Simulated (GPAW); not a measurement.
# TiFe: crystal density minus free atoms

TiFe (space group Pm3̄m, No. 221), with a = 2.960 Å. Plotted is the density by PBE in GPAW (a 450 eV cutoff and 8 × 8 × 8 k-points) minus the superposed densities of free spherical atoms, in a plane that holds the shortest Fe–Ti distance. The cell and the atoms were relaxed with PBE first. The run is spin-polarised and started ferromagnetic. Red marks more electrons than in the free atoms, blue fewer; grey discs hide the 0.65 Å about each nucleus in or near the plane.

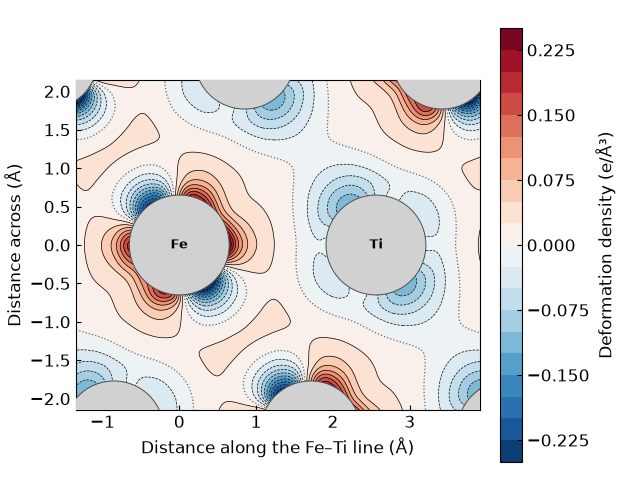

Fe and Ti are 2.56 Å apart. Halfway between them the deformation density is 0.021 e/Å³. Summed over the region nearest to each atom, the charges are Fe −0.19 e and Ti +0.19 e (positive: electrons lost). In the whole cell, more than half an ångström from the nuclei, the deformation density runs from −0.604 to 0.489 e/Å³.

Unless a measurement is named, the values are calculated.

Measured cost: 18 s on 4 MPI ranks of Arm Neoverse N1, shared host (GPAW, SCF and density, PBE, spin-polarised, TiFe, 2 atoms, k-mesh 8×8×8, cutoff 450 eV).
